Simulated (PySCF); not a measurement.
Atomic calculation for Cd

- system: Cd, configuration 1s2 2s2 2p6 3s2 3p6 3d10 4s2 4p6 4d10 5s1 6s1, multiplicity 3.
- method: unrestricted HF, def2-QZVPPD with ECP28, scalar-relativistic core potential (PySCF)

## Log (extracts)
```
damping factor = 0
level_shift factor = 0
DIIS = <class 'pyscf.scf.diis.CDIIS'>
diis_start_cycle = 1
diis_space = 10
diis_damp = 0
SCF conv_tol = 1e-09
SCF conv_tol_grad = None
number electrons alpha = 11  beta = 9
cycle= 1 E= -166.68115400125  delta_E= -8.09e-11  |g|= 3.01e-06  |ddm|= 0.000193
converged SCF energy = -166.68115400125  <S^2> = 2.0013825  2S+1 = 3.0009215
```

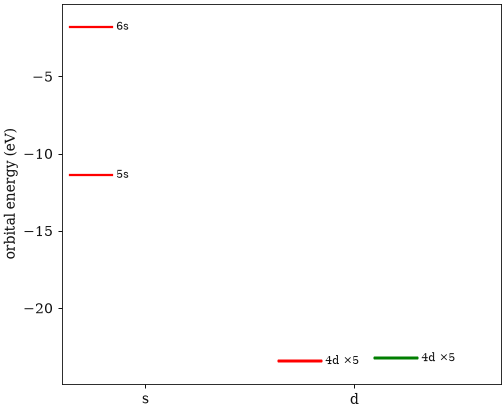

Fig. 1: Orbital energies of the mean field, from the top down to −23.4 eV, by angular momentum, α spin at the left of each column and β at the right; ×n counts the orbitals under one label. Empty levels that the record names by l alone aren't drawn. The highest filled orbital is 6s α at −1.80 eV, the lowest empty one s β at −2.54 eV.

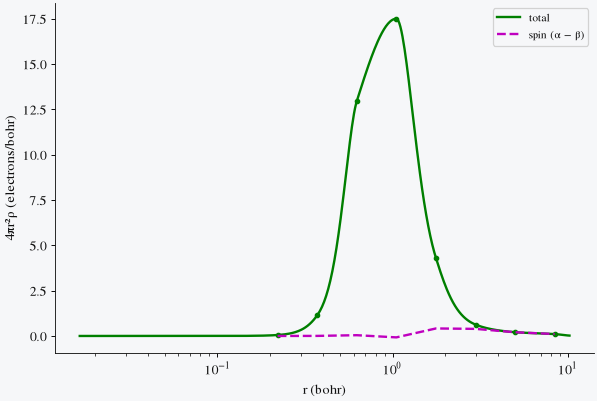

Fig. 2: Spherically averaged radial density 4πr²ρ of the mean field (valence electrons alone, under a core potential) and its spin part; markers are the stored points, which are sparse, and the line is a monotone interpolation between them. The largest stored value is 17.5 electrons/bohr at r = 1.1 bohr. Root-mean-square radii of the shells: 4s 0.946, 4p 1.04, 4d 1.38, 5s 2.95, 6s 6.62 bohr.

## The input
```python
from pyscf import gto, scf, dft, mp, cc
mol = gto.M(atom="Cd 0 0 0", charge=0, spin=2, symmetry="D2h",
            basis="def2-QZVPPD",
            ecp="def2-QZVPPD")
mf = scf.UHF(mol)
mf.irrep_nelec = {'Ag': (5, 3), 'B1g': (1, 1), 'B2g': (1, 1), 'B3g': (1, 1), 'B1u': (1, 1), 'B2u': (1, 1), 'B3u': (1, 1)}
mf.kernel()
```

The script is an equivalent of what the driver set up; the driver started from orbitals of its own, so the log can be shorter than this script's would be, and it computed the properties (radii, ⟨L²⟩, response) afterwards. It held the occupations shell by shell, which the script's counts by irreducible representation don't always enforce.

## Key numbers

- outcome: converged
- total energy (valence electrons, under a core potential): −166.681154 hartree
- ⟨S²⟩: 2.001
- SCF iterations: 1
- hardware: 1 CPU thread, shared host
- CPU time: 1.6 s (integrals apart)

## Notes

This is not the ground configuration of the species.
